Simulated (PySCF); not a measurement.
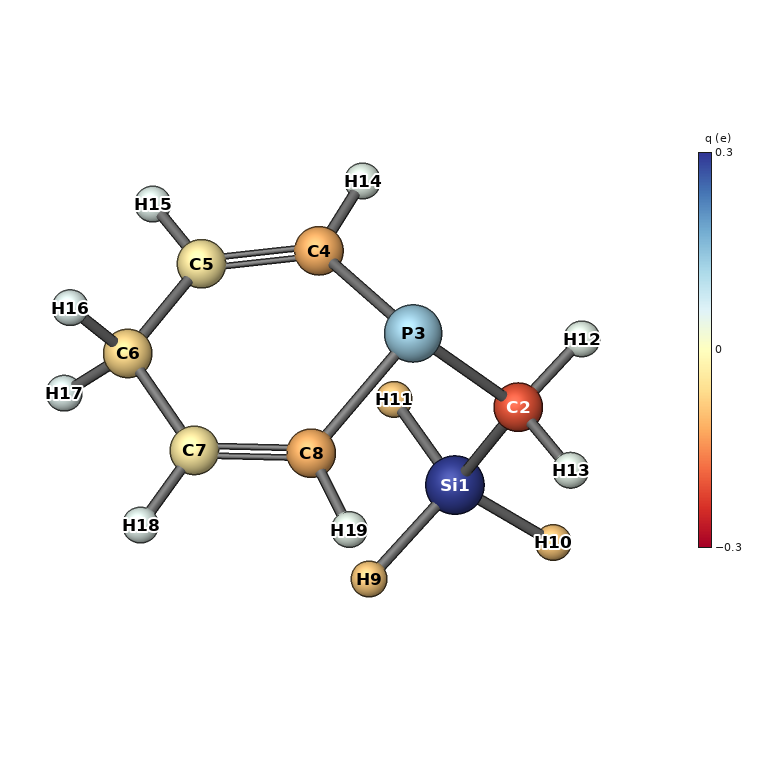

Atoms are coloured by their Hirshfeld charges. The computed structure is the end point of a PBE0-D3(BJ)/def2-SVP optimisation. No frequency run is at hand to confirm it as a minimum. Properties computed with PBE0/pcSseg-1 in benzene (IEF-PCM) (PySCF 2.14.0).

List the Hirshfeld charges.

| atom | value (e) |
| --- | --- |
| Si1 | 0.29 |
| C2 | −0.20 |
| P3 | 0.13 |
| C4 | −0.11 |
| C5 | −0.04 |
| C6 | −0.07 |
| C7 | −0.04 |
| C8 | −0.11 |
| H9 | −0.08 |
| H10 | −0.09 |
| H11 | −0.08 |
| H12 | 0.05 |
| H13 | 0.05 |
| H14 | 0.05 |
| H15 | 0.05 |
| H16 | 0.05 |
| H17 | 0.05 |
| H18 | 0.05 |
| H19 | 0.05 |

Timing: the PBE0/pcSseg-1 NMR shielding run behind this (19 atoms in its input) needed 38 s (wall time) on one thread of Arm Neoverse V2, with a peak memory of 1.2 GiB. The host was shared with other jobs.
